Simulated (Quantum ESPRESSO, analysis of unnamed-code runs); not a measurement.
**Vibrations at O_i in Si (Fd-3m) from displaced atoms (Quantum ESPRESSO)**

Aim: the highest vibrational modes at O_i in Si (Fd-3m), charge 0, from forces under small displacements. Model: a cell of 64 host atoms with 1 O put in.

Method: Quantum ESPRESSO plane-wave DFT, LDA, GBRV 1.5 LDA potentials; relaxation and finite-displacement force constants of a defect supercell, in Quantum ESPRESSO 7.5.

## 1. Starting point

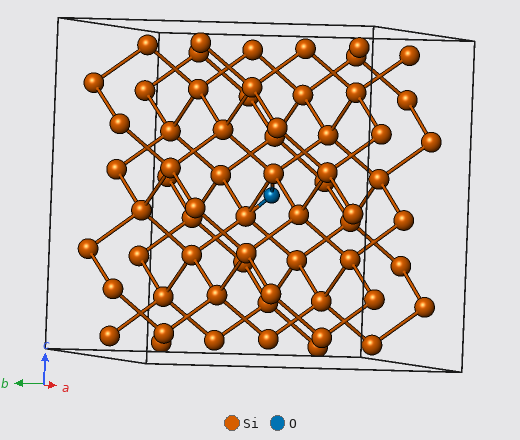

Start, viewed from a free direction; silicon orange, oxygen blue. Bonds to atoms that aren't drawn are left out.

The cell holds 65 atoms: 64 Si and 1 O. Cell: a = 10.801 Å, b = 10.801 Å, c = 10.801 Å, α = 90.0°, β = 90.0°, γ = 90.0°. It derives from Si. Nearest the centre at fractional (0.438, 0.438, 0.562): O65 at 0.43 Å, Si57 at 1.18 Å, Si16 at 1.18 Å, Si61 at 2.93 Å, Si12 at 2.94 Å, Si27 at 2.95 Å, Si42 at 2.95 Å, Si38 at 2.95 Å.

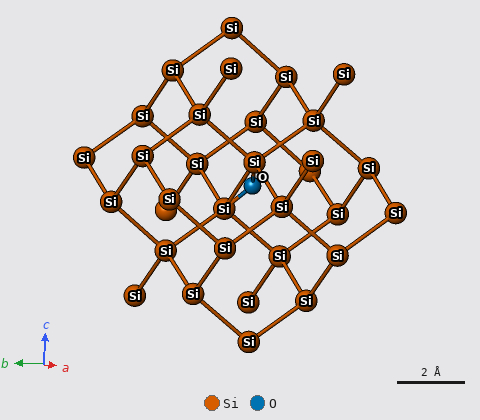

The atoms within 5 Å of the centre.

The host's cell was relaxed beforehand at this level; the supercell's shortest repeat is 10.8 Å, and it is sampled at the zone centre.

## 2. Relaxation

Harmonic modes want a structure without forces; the start is slightly displaced and has no symmetry.

The input, pw.in:

```
&CONTROL
  calculation = 'relax'
  prefix = 'pwscf'
  outdir = './tmp'
  pseudo_dir = './pseudo'
  tprnfor = .true.
  disk_io = 'low'
  nstep = 90
  forc_conv_thr = 0.00047
  etot_conv_thr = 0.0001
/
&SYSTEM
  ibrav = 0
  nat = 65
  ntyp = 2
  ecutwfc = 45
  ecutrho = 360
  nbnd = 139
  occupations = 'smearing'
  smearing = 'fd'
  degauss = 0.00073499
  nosym = .true.
/
&ELECTRONS
  conv_thr = 6d-08
  electron_maxstep = 100
  mixing_beta = 0.5
/
&IONS
  ion_dynamics = 'bfgs'
/
ATOMIC_SPECIES
Si    28.0850 si_lda_v1.uspp.F.UPF
O     15.9990 o_lda_v1.2.uspp.F.UPF
CELL_PARAMETERS angstrom
  10.8007774905    0.0000000000    0.0000000000
   0.0000000000   10.8007774905    0.0000000000
   0.0000000000    0.0000000000   10.8007774905
ATOMIC_POSITIONS crystal
Si     0.0000017084    0.0004148945   -0.0003807196
Si    -0.0012368441    0.2493685583    0.2486228123
Si     0.2500835268    0.0018612761    0.2493164290
Si     0.2491382913    0.2506802872    0.0004956407
Si     0.1251463981    0.1237077763    0.1249593754
Si     0.1259656294    0.3731331697    0.3743644683
Si     0.3723596029    0.1232091043    0.3724422188
Si     0.3746735080    0.3732397844    0.1253767289
Si     0.0002176942   -0.0002596076    0.4965047520
Si    -0.0007481307    0.2499326424    0.7501573623
Si     0.2478749644   -0.0006634985    0.7486410436
Si     0.2488766958    0.2514733642    0.4988785048
Si     0.1249548342    0.1262282308    0.6241895022
Si     0.1248448696    0.3751534114    0.8750885794
Si     0.3732986561    0.1251057427    0.8768871189
Si     0.3728513426    0.3761935011    0.6251657575
Si    -0.0008908670    0.5027781563    0.0010586178
Si    -0.0016655591    0.7501034873    0.2508009001
Si     0.2497378215    0.5009484182    0.2499076215
Si     0.2509266660    0.7519978042   -0.0009383522
Si     0.1252821166    0.6243565636    0.1251767490
Si     0.1233512374    0.8741954724    0.3747275252
Si     0.3762481933    0.6265904716    0.3731618993
Si     0.3738964095    0.8758984123    0.1222329495
Si    -0.0006432452    0.4998648890    0.5017457285
Si     0.0009574365    0.7495455696    0.7494881259
Si     0.2496525314    0.5021158607    0.7494055637
Si     0.2495782520    0.7504896718    0.4998322753
Si     0.1247260139    0.6234527959    0.6249839991
Si     0.1243839593    0.8766195053    0.8759070021
Si     0.3749664696    0.6259282402    0.8745279929
Si     0.3764611814    0.8749925012    0.6258101949
Si     0.4982072218    0.0004814654   -0.0023445592
Si     0.4971733577    0.2495771459    0.2487501905
Si     0.7502278347    0.0031174931    0.2488449121
Si     0.7491334741    0.2502852627    0.0006846914
Si     0.6247550092    0.1247140062    0.1259755728
Si     0.6257220420    0.3735644425    0.3748900339
Si     0.8750490060    0.1235355435    0.3753608617
Si     0.8738084796    0.3763499955    0.1252676834
Si     0.5001240279   -0.0008208136    0.4998352760
Si     0.4972255521    0.2484287139    0.7505039079
Si     0.7470438697    0.0011757605    0.7475750406
Si     0.7510509500    0.2488257831    0.5010818542
Si     0.6251818636    0.1228656607    0.6267348039
Si     0.6270022269    0.3749086109    0.8746195881
Si     0.8747779785    0.1236457193    0.8765257051
Si     0.8742460377    0.3749289073    0.6238982788
Si     0.4991305166    0.4982255095    0.0017458039
Si     0.4997860049    0.7513414612    0.2500185051
Si     0.7490356201    0.4995463031    0.2492219573
Si     0.7500110535    0.7494788336   -0.0004165280
Si     0.6230854508    0.6238794613    0.1272971368
Si     0.6240677988    0.8735360862    0.3754684751
Si     0.8769544040    0.6229806672    0.3747104072
Si     0.8741222124    0.8725543157    0.1260206581
Si     0.4999674413    0.5000992176    0.4989551982
Si     0.5006315992    0.7492510298    0.7498015376
Si     0.7484608597    0.4983110900    0.7518547718
Si     0.7492957386    0.7504050824    0.4999530722
Si     0.6243873424    0.6242945494    0.6258750517
Si     0.6245807696    0.8747896767    0.8750308611
Si     0.8766339217    0.6259450861    0.8755313510
Si     0.8742173183    0.8730807372    0.6263186966
O      0.4664521911    0.4096945857    0.5632525623
K_POINTS gamma
```

Started as:

```console
$ OMP_NUM_THREADS=1 mpirun -n 4 pw.x -in pw.in > pw.out
```

What it wrote:

```text
[shortened: banners, details of potentials and solvers, and blank lines are left out]
     gamma-point specific algorithms are used
     bravais-lattice index     =            0
     lattice parameter (alat)  =      20.4105  a.u.
     unit-cell volume          =    8502.7940 (a.u.)^3
     number of atoms/cell      =           65
     number of atomic types    =            2
     number of electrons       =       262.00
     number of Kohn-Sham states=          139
     kinetic-energy cutoff     =      45.0000  Ry
     charge density cutoff     =     360.0000  Ry
     scf convergence threshold =      6.0E-08
     mixing beta               =       0.5000
     number of iterations used =            8  plain     mixing
     energy convergence thresh.=      1.0E-04
     force convergence thresh. =      4.7E-04
     Exchange-correlation= SLA  PZ   NOGX NOGC
                           (   1   1   0   0   0   0   0)
     nstep                     =           90
     crystal axes: (cart. coord. in units of alat)
               a(1) = (   1.000000   0.000000   0.000000 )
               a(2) = (   0.000000   1.000000   0.000000 )
               a(3) = (   0.000000   0.000000   1.000000 )
     PseudoPot. # 1 for Si read from file:
     si_lda_v1.uspp.F.UPF
     Pseudo is Ultrasoft + core correction, Zval =  4.0
[...]
PseudoPot. # 2 for O  read from file:
     o_lda_v1.2.uspp.F.UPF
     Pseudo is Ultrasoft + core correction, Zval =  6.0
[...]
atomic species   valence    mass     pseudopotential
     Si                4.00    28.08500     Si( 1.00)
     O                 6.00    15.99900     O ( 1.00)
     No symmetry found
     site n.     atom                  positions (alat units)
         1        Si     tau(   1) = (   0.0000017   0.0004149  -0.0003807  )
         2        Si     tau(   2) = (  -0.0012368   0.2493686   0.2486228  )
         3        Si     tau(   3) = (   0.2500835   0.0018613   0.2493164  )
         4        Si     tau(   4) = (   0.2491383   0.2506803   0.0004956  )
[...]
number of k points=     1  Fermi-Dirac smearing, width (Ry)=  0.0007
                       cart. coord. in units 2pi/alat
        k(    1) = (   0.0000000   0.0000000   0.0000000), wk =   2.0000000
     Dense  grid:   490422 G-vectors     FFT dimensions: ( 125, 125, 125)
     Smooth grid:   173486 G-vectors     FFT dimensions: (  90,  90,  90)
     starting charge     261.9614, renormalised to     262.0000
     Self-consistent Calculation
     iteration #  1     ecut=    45.00 Ry     beta= 0.50
     total energy              =    -647.10866081 Ry
     estimated scf accuracy    <       2.99752345 Ry
     iteration #  2     ecut=    45.00 Ry     beta= 0.50
     total energy              =    -647.31043824 Ry
     estimated scf accuracy    <       0.52521994 Ry
     iteration #  3     ecut=    45.00 Ry     beta= 0.50
     total energy              =    -647.33965362 Ry
     estimated scf accuracy    <       0.16556408 Ry
[...]
[... 178 further cycles ...]
[...]
estimated scf accuracy    <       0.00000027 Ry
     iteration #  4     ecut=    45.00 Ry     beta= 0.50
     total energy              =    -648.19354867 Ry
     estimated scf accuracy    <       0.00000006 Ry
     iteration #  5     ecut=    45.00 Ry     beta= 0.50
     total energy              =    -648.19354868 Ry
     estimated scf accuracy    <          2.4E-09 Ry
     iteration #  6     ecut=    45.00 Ry     beta= 0.50
     End of self-consistent calculation
          k = 0.0000 0.0000 0.0000 ( 21694 PWs)   bands (ev):
   -14.1357  -5.7958  -5.0349  -4.7495  -4.7492  -4.7225  -4.7217  -4.5298
    -4.3591  -3.7878  -3.7878  -3.7697  -3.7693  -3.7620  -3.7538  -3.7535
    -3.7296  -3.7232  -3.7215  -3.5420  -3.5051  -3.4436  -3.4426  -2.9600
    -2.8577  -1.6364  -1.6346  -1.6243  -1.6191  -1.5873  -1.5405  -1.4908
[...]
the Fermi energy is     6.4796 ev
!    total energy              =    -648.19354868 Ry
     estimated scf accuracy    <          4.2E-10 Ry
     smearing contrib. (-TS)   =      -0.00000000 Ry
     internal energy E=F+TS    =    -648.19354868 Ry
     The total energy is F=E-TS. E is the sum of the following terms:
     one-electron contribution =     134.95814537 Ry
     hartree contribution      =      55.48089706 Ry
     xc contribution           =    -284.45135659 Ry
     ewald contribution        =    -554.18123451 Ry
     convergence has been achieved in   6 iterations
     Forces acting on atoms (cartesian axes, Ry/au):
     atom    1 type  1   force =    -0.00013513   -0.00005657    0.00006863
     atom    2 type  1   force =     0.00004173   -0.00017027    0.00002267
     atom    3 type  1   force =     0.00004855    0.00005088   -0.00005651
     atom    4 type  1   force =     0.00002158   -0.00000901   -0.00003961
[...]
Total force =     0.001850     Total SCF correction =     0.000038
     Energy error            =      6.1E-06 Ry
     Gradient error          =      6.1E-04 Ry/Bohr
     number of scf cycles    =  23
     number of bfgs steps    =  22
     energy             old  =    -648.1935425544 Ry
     energy             new  =    -648.1935486789 Ry
     CASE: energy            _new < energy            _old
     new trust radius        =       0.0017250842 bohr
     new conv_thr            =       0.0000000006 Ry
ATOMIC_POSITIONS (crystal)
Si              -0.0007339977       -0.0002260704        0.0001163970
Si              -0.0020997454        0.2492824203        0.2518693726
Si               0.2523199005        0.0019902358        0.2502569242
Si               0.2478083413        0.2487525078        0.0025107015
[...]
Self-consistent Calculation
     iteration #  1     ecut=    45.00 Ry     beta= 0.50
     total energy              =    -648.19355366 Ry
     estimated scf accuracy    <       0.00000132 Ry
     iteration #  2     ecut=    45.00 Ry     beta= 0.50
     total energy              =    -648.19355364 Ry
     estimated scf accuracy    <       0.00000038 Ry
     iteration #  3     ecut=    45.00 Ry     beta= 0.50
     total energy              =    -648.19355360 Ry
     estimated scf accuracy    <       0.00000031 Ry
     iteration #  4     ecut=    45.00 Ry     beta= 0.50
     total energy              =    -648.19355365 Ry
     estimated scf accuracy    <       0.00000003 Ry
     iteration #  5     ecut=    45.00 Ry     beta= 0.50
     total energy              =    -648.19355366 Ry
     estimated scf accuracy    <          3.2E-09 Ry
     iteration #  6     ecut=    45.00 Ry     beta= 0.50
     End of self-consistent calculation
          k = 0.0000 0.0000 0.0000 ( 21694 PWs)   bands (ev):
   -14.1335  -5.7959  -5.0344  -4.7493  -4.7490  -4.7224  -4.7217  -4.5305
    -4.3589  -3.7877  -3.7877  -3.7695  -3.7690  -3.7620  -3.7537  -3.7535
    -3.7294  -3.7231  -3.7215  -3.5427  -3.5054  -3.4436  -3.4426  -2.9598
    -2.8570  -1.6364  -1.6345  -1.6243  -1.6191  -1.5878  -1.5409  -1.4908
[...]
the Fermi energy is     6.4797 ev
!    total energy              =    -648.19355366 Ry
     estimated scf accuracy    <          2.5E-10 Ry
     smearing contrib. (-TS)   =      -0.00000000 Ry
     internal energy E=F+TS    =    -648.19355366 Ry
     The total energy is F=E-TS. E is the sum of the following terms:
     one-electron contribution =     134.96756398 Ry
     hartree contribution      =      55.47646182 Ry
     xc contribution           =    -284.45109656 Ry
     ewald contribution        =    -554.18648290 Ry
     convergence has been achieved in   6 iterations
     Forces acting on atoms (cartesian axes, Ry/au):
     atom    1 type  1   force =    -0.00003228   -0.00008550    0.00012749
     atom    2 type  1   force =     0.00000316   -0.00014174    0.00003874
     atom    3 type  1   force =    -0.00000245   -0.00001670   -0.00011701
     atom    4 type  1   force =     0.00003673    0.00004180    0.00001639
[...]
Total force =     0.001564     Total SCF correction =     0.000024
     Energy error            =      5.0E-06 Ry
     Gradient error          =      3.3E-04 Ry/Bohr
     bfgs converged in  24 scf cycles and  23 bfgs steps
     (criteria: energy <  1.0E-04 Ry, force <  4.7E-04 Ry/Bohr)
     End of BFGS Geometry Optimization
     Final energy             =    -648.1935536557 Ry
Begin final coordinates
ATOMIC_POSITIONS (crystal)
Si              -0.0007339977       -0.0002260704        0.0001163970
Si              -0.0020997454        0.2492824203        0.2518693726
Si               0.2523199005        0.0019902358        0.2502569242
Si               0.2478083413        0.2487525078        0.0025107015
[...]
End final coordinates
   JOB DONE.
```

It took 20 min on 4 MPI ranks of Arm Neoverse V1, shared host; peak memory 3.5 GiB.

Relaxation path (22 of 24):

```csv
step,energy less that of the first step (eV)
0,0.0000
1,-9.8828
2,-10.3646
3,-10.7659
4,-10.8435
5,-10.9005
7,-11.0034
8,-11.0226
9,-11.0449
10,-11.0611
11,-11.0649
12,-11.0688
13,-11.0728
14,-11.0750
15,-11.0770
16,-11.0783
18,-11.0801
19,-11.0805
20,-11.0807
21,-11.0808
22,-11.0809
23,-11.0810
```

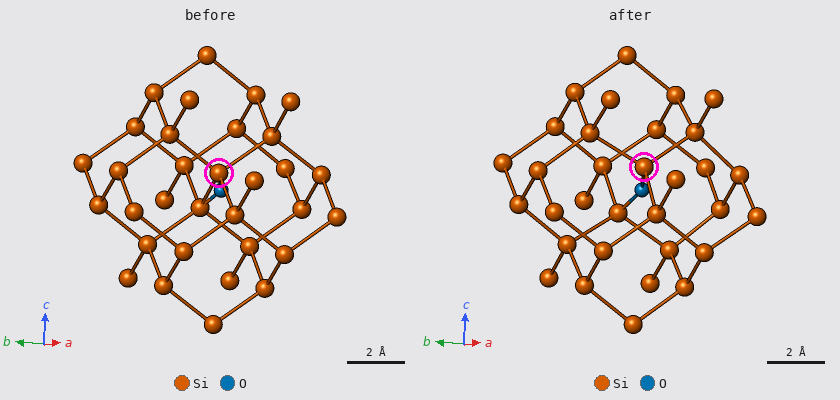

Before and after: the atoms that start within 5 Å of the centre. Si16, which moves most, is ringed if it is among them.

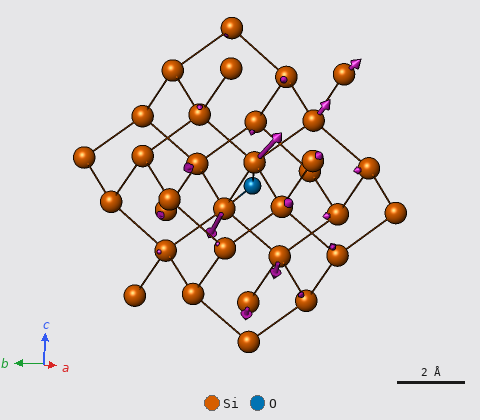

Displacements in the relaxation near the centre, exaggerated; the longest in the cell stands for 0.41 Å.

The atoms that moved most (Å):

```
atom      dx      dy      dz  length
Si16  -0.190  -0.278   0.232   0.409
Si57   0.263   0.206  -0.224   0.402
Si38   0.126   0.076  -0.149   0.209
Si42  -0.040  -0.124   0.143   0.194
Si51   0.120   0.053  -0.109   0.170
Si15  -0.035  -0.120   0.097   0.158
Si61   0.081   0.111  -0.036   0.142
Si12  -0.092  -0.092   0.033   0.134
```

From the first step to the last the energy fell by 11.081 eV, and the largest move was 0.41 Å (Si16 and 1 other atom alike).

## 3. Displaced atoms

Forces at +u and −u give one row of force constants by a central difference; the threshold is tighter, since small differences of forces are read.

5 atoms, the light atom and those nearest to it (Si16, Si38, Si42, Si57 and O65) are moved by ±0.015 Å along x, y and z, one at a time: 30 runs. The first:

The input, pw.in:

```
&CONTROL
  calculation = 'scf'
  prefix = 'pwscf'
  outdir = './tmp'
  pseudo_dir = './pseudo'
  tprnfor = .true.
  disk_io = 'low'
/
&SYSTEM
  ibrav = 0
  nat = 65
  ntyp = 2
  ecutwfc = 45
  ecutrho = 360
  nbnd = 139
  occupations = 'smearing'
  smearing = 'fd'
  degauss = 0.00073499
  nosym = .true.
/
&ELECTRONS
  conv_thr = 1d-09
  electron_maxstep = 100
  mixing_beta = 0.5
  startingpot = 'file'
  startingwfc = 'file'
/
ATOMIC_SPECIES
Si    28.0850 si_lda_v1.uspp.F.UPF
O     15.9990 o_lda_v1.2.uspp.F.UPF
CELL_PARAMETERS angstrom
  10.8007774905    0.0000000000    0.0000000000
   0.0000000000   10.8007774905    0.0000000000
   0.0000000000    0.0000000000   10.8007774905
ATOMIC_POSITIONS crystal
Si    -0.0007339977   -0.0002260704    0.0001163970
Si    -0.0020997454    0.2492824203    0.2518693726
[... 13 atom lines left out ...]
Si     0.3566374810    0.3504662363    0.6466795275
[... 6 atom lines left out ...]
Si     0.3732582050    0.6277959981    0.3725641682
[... 3 atom lines left out ...]
Si     0.2463217876    0.5011067295    0.7524684457
[... 29 atom lines left out ...]
Si     0.5242730662    0.5191791732    0.4782441336
[... 3 atom lines left out ...]
Si     0.6318886553    0.6345263928    0.6225316402
[... 3 atom lines left out ...]
O      0.4670062789    0.4085810685    0.5635217557
K_POINTS gamma
```

What it wrote:

```text
[shortened: banners, details of potentials and solvers, and blank lines are left out]
[banner, memory and clock lines left out]
     gamma-point specific algorithms are used
     bravais-lattice index     =            0
     lattice parameter (alat)  =      20.4105  a.u.
     unit-cell volume          =    8502.7940 (a.u.)^3
     number of atoms/cell      =           65
     number of atomic types    =            2
     number of electrons       =       262.00
     number of Kohn-Sham states=          139
     kinetic-energy cutoff     =      45.0000  Ry
     charge density cutoff     =     360.0000  Ry
     scf convergence threshold =      1.0E-09
     mixing beta               =       0.5000
     number of iterations used =            8  plain     mixing
     Exchange-correlation= SLA  PZ   NOGX NOGC
                           (   1   1   0   0   0   0   0)
     crystal axes: (cart. coord. in units of alat)
               a(1) = (   1.000000   0.000000   0.000000 )
[...]
The initial density is read from file :
     ./tmp/pwscf.save/charge-density
     Self-consistent Calculation
     iteration #  1     ecut=    45.00 Ry     beta= 0.50
     total energy              =    -648.19207852 Ry
     estimated scf accuracy    <       0.00335901 Ry
     iteration #  2     ecut=    45.00 Ry     beta= 0.50
[...]
total energy              =    -648.19333961 Ry
     estimated scf accuracy    <          1.9E-09 Ry
     iteration # 11     ecut=    45.00 Ry     beta= 0.50
[...]
k = 0.0000 0.0000 0.0000 ( 21694 PWs)   bands (ev):
   -14.1982  -5.7953  -5.0459  -4.7489  -4.7486  -4.7222  -4.7208  -4.5299
[...]
the Fermi energy is     6.4803 ev
!    total energy              =    -648.19333961 Ry
     estimated scf accuracy    <          4.9E-10 Ry
[...]
convergence has been achieved in  11 iterations
     Forces acting on atoms (cartesian axes, Ry/au):
     atom    1 type  1   force =    -0.00007127   -0.00006545    0.00009641
[...]
Total force =     0.020037     Total SCF correction =     0.000045
```

Run time: 60 s. Hardware: 4 MPI ranks; peak memory 3.6 GiB.

Force on O65 when it is itself moved (eV/Å):

```
move       Fx       Fy       Fz
  −x   0.3116   0.2449  -0.2653
  +x  -0.2990  -0.2440   0.2587
  −y   0.2416   0.2935  -0.2559
  +y  -0.2472  -0.3109   0.2704
  −z  -0.2600  -0.2680   0.2749
  +z   0.2639   0.2582  -0.2705
```

The 30 runs took 30 min together.

## 4. The modes

The force constants among the moved atoms are symmetrised, corrected on the diagonal by the sum over all atoms, weighted by the masses and diagonalised.

Frequencies (cm⁻¹): 119, 180, 186, 245, 257, 346, 349, 388, 391, 392, 395, 480, 480, 602, 1067.

The highest, neighbours within 1.3 cm⁻¹ together:

```
mode (cm⁻¹)  modes   mostly on  share
       1067      1         O65   0.79
        602      1  2 Si atoms   0.90
        480      2  4 Si atoms   1.00
        395      1  4 Si atoms   1.00
        391      2  4 Si atoms   0.99
        388      1  4 Si atoms   0.99
        349      1  4 Si atoms   1.00
        346      1  4 Si atoms   1.00
```

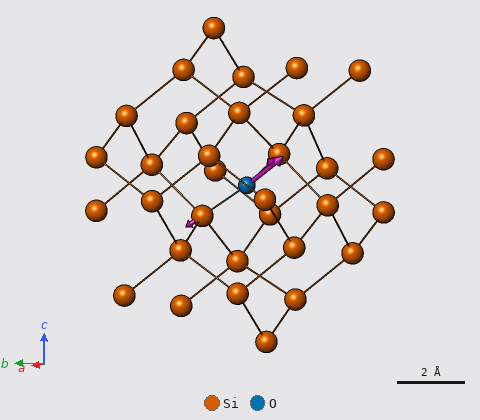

Displacements in the mode at 1067 cm⁻¹; arrows are exaggerated.

With one mass changed (modes that lie mostly on that atom and can be followed):

```csv
atom,new mass (u),mode (cm⁻¹),with the new mass (cm⁻¹),old over new
O65,17.999,1067,1019,1.047
O65,17.999,180,172,1.050
O65,17.999,119,112,1.060
```

## 5. Results

- atoms displaced: 5
- highest modes: 1067, 602, 480 (2 modes), 395 cm⁻¹
- highest mode lies on: O65, share 0.79

What this shows: The highest mode lies at 1067 cm⁻¹, with a share of 0.79 on O65. In the relaxed cell the nearest neighbours of O65 are Si16 at 1.63 Å, Si57 at 1.63 Å and Si42 at 2.86 Å. A mass of 18.00 u on O65 moves the 1067 cm⁻¹ mode to 1019 cm⁻¹, a ratio of 1.047 against 1.061 for the atom alone on a fixed wall. The host's spectrum isn't part of this session; modes inside it are discrete here only because the other atoms are held. The runs told in this session's steps took 50 min of wall time together, on 4 MPI ranks. Limits: harmonic modes at zero temperature, one cell at the zone centre, and LDA's own bond lengths, which move frequencies by a few per cent; hydrogen in a bridge or a short hydrogen bond is strongly anharmonic, and modes on the outer displaced atoms depend on the cut.

[Logs are printed without paths, hosts, clocks, repeated set-up lines and the standing remarks that a program may print on its own settings, such as how far it seeks lower states.]

[Hosts, paths, dates, database ids (printed as entryN), source tags and the programs' standing remarks are cut or masked in the printed files.]
